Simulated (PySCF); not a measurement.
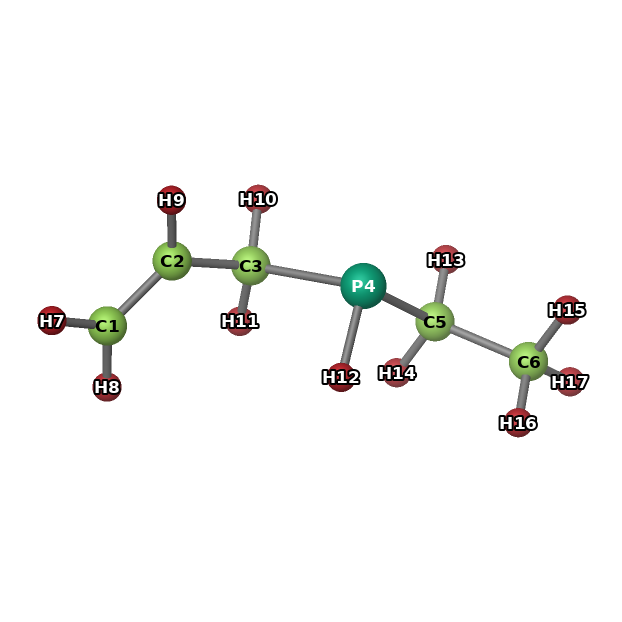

The geometry was computed by an optimisation with GFN2-xTB. No frequency run is at hand to confirm it as a minimum. Properties computed with B3LYP/pcJ-1 indirect spin-spin coupling, non-relativistic, gas phase (PySCF 2.14.0). Isotopes: 13C, 1H, 31P.

Give the spin–spin coupling constants of these pairs, with the number of bonds between them: C3/P4, P4/H12, P4/C5, P4/H13, P4/H15, P4/H9.

```
   pair  bonds apart  J (Hz)
 C3, P4            1   −17.3
P4, H12            1   183.6
 P4, C5            1   −17.6
P4, H13            2    16.1
P4, H15            3     7.0
 P4, H9            3     5.6
```

The geometry is semi-empirical. Around P such bond lengths and angles can be off by a tenth of an ångström or more and by several degrees, and values that hang on the shape move with them.

Cost: the B3LYP/pcJ-1 indirect spin-spin coupling run behind this (17 atoms in its input) took 2 min (wall time) on one thread of Arm Neoverse N1, with a peak memory of 1.1 GiB. The host was shared with other jobs.
